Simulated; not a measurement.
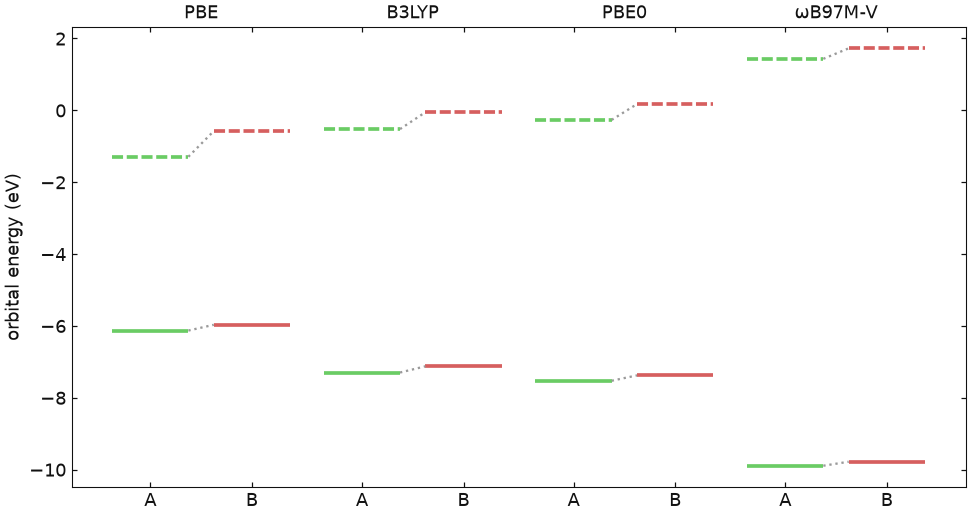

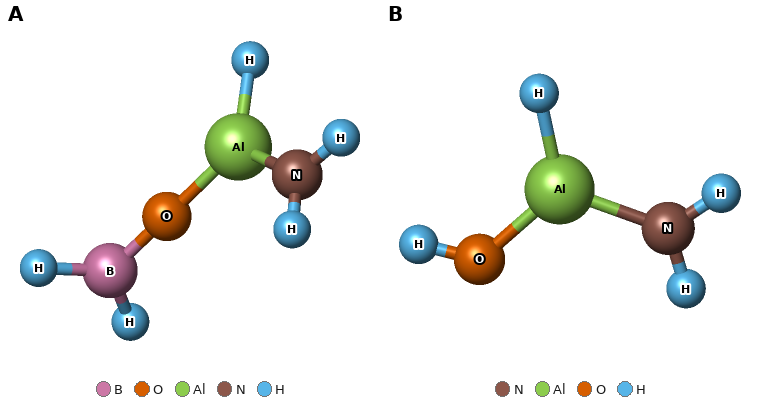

One change: A, AlBNH₅O (SMILES B[O][AlH][NH2]), becomes B, AlNH₄O (SMILES [NH2][AlH][OH]). BH₂ on O is replaced by H. HOMO (solid) and LUMO (dashed) computed in def2-TZVPP at PBE0-D4/def2-TZVP geometries, both minima by their frequencies, gas phase. Empty levels above zero depend strongly on the basis.

### What does the change do to HOMO and LUMO?

PBE: the HOMO rises by 0.16 eV, the LUMO rises by 0.72 eV, and the separation goes from 4.84 to 5.39 eV. B3LYP: the HOMO rises by 0.17 eV, the LUMO rises by 0.47 eV, and the separation goes from 6.78 to 7.07 eV. PBE0: the HOMO rises by 0.15 eV, the LUMO rises by 0.44 eV, and the separation goes from 7.26 to 7.55 eV. ωB97M-V: the HOMO rises by 0.11 eV, the LUMO rises by 0.29 eV, and the separation goes from 11.33 to 11.51 eV.

### Do the functionals agree on the effect?

They agree on the direction for both levels; the HOMO shift lies between 0.11 and 0.17 eV and the LUMO shift between 0.29 and 0.72 eV, while the separations themselves differ by up to 6.5 eV between functionals.

Caveats: one conformer of each flexible molecule.
